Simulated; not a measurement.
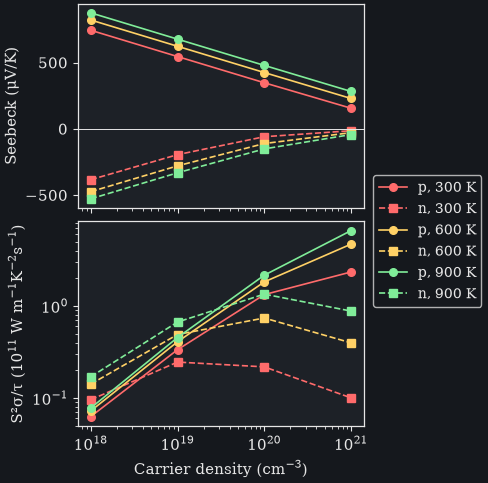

Seebeck coefficient and power factor over the relaxation time against doping (rigid bands, constant relaxation time, mean of three directions).

The material is ZnClF, space group R3m, 3 atoms in the cell.

Method: DFT PBE+D3(BJ), scalar-relativistic, plane waves, PAW, no spin polarisation, 12×12×12 k mesh, 420 eV cutoff.

Q: What are the Seebeck coefficients at 300 K and 10¹⁹ cm⁻³, and what do they say about the bands?

A: At 300 K and 10¹⁹ cm⁻³ the Seebeck coefficient is 545 μV/K for holes and −195 μV/K for electrons; the larger size for holes shows the larger density-of-states mass of the valence band.

Q: How does the Seebeck coefficient move with doping and temperature?

A: At 300 K it goes from 744 to 155 μV/K for holes and from −384 to −15 μV/K for electrons between 10¹⁸ cm⁻³ and 10²¹ cm⁻³, so its size falls as carriers are added. At 10¹⁹ cm⁻³ the hole value goes from 545 to 677 μV/K on heating to 900 K.

The bands are interpolated from a finite k mesh, so the values are approximate.

Time and hardware: the run behind this (3 atoms in its input, 2 SCF iterations) took 11 min of wall time on one thread of AMD EPYC 7R43 (Zen 3), with a peak memory of 1.1 GiB. The host was shared, so the time is rough. The program was a development build.
